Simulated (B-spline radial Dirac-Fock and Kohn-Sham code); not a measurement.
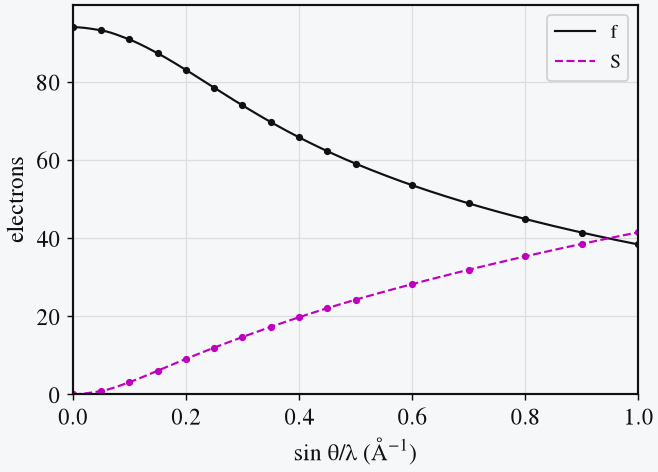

The X-ray form factor f and the incoherent scattering function S against sin θ/λ. Level of theory: the spherical Dirac–Fock density (average of configuration), S by Waller and Hartree; calculated with a radial B-spline solver.

### The nuclear charge is 98. What is the species?

Cf⁴⁺: f(0) = 94 electrons, so the charge is 98 − 94 = +4.
